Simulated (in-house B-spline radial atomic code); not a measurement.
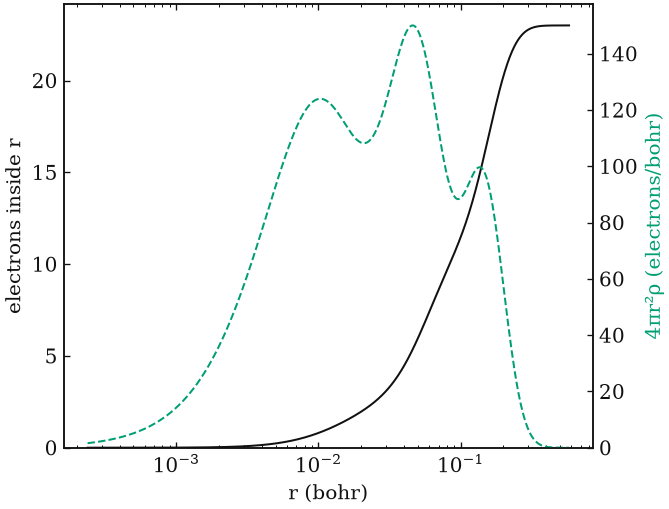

System: the Po⁶¹⁺ ion, configuration [Ar] 3d5 (open shells shared over both j by 2j + 1). The calculation used an in-house B-spline radial code at this level: Dirac-Hartree-Fock, average of configuration, Fermi nucleus, basis-set limit.

```
Z = 84
electrons = 23.0
configuration = [Ar] 3d5
hamiltonian = dirac
method = hf
spin_polarised = False
nucleus = fermi
rms_radius = 5.5628
mass_number = 209
atomic_mass = 208.982430361
speed_of_light = 137.035999084
```

The plot shows the number of electrons inside radius r (solid) and the radial density 4πr²ρ (dashed).

Q: Describe it and give its main numbers.

Answer: The count levels off at 23 electrons. Half of them lie within 0.101 bohr, 90 % within 0.209 bohr and 99 % within 0.299 bohr. The radial density has minima at 0.021 and 0.096 bohr, where the count stands at 2.1 and 11.1; these part the shells that the density resolves.

Cost: a run of the calculation behind this took 0.58 s on one thread (processor not recorded).
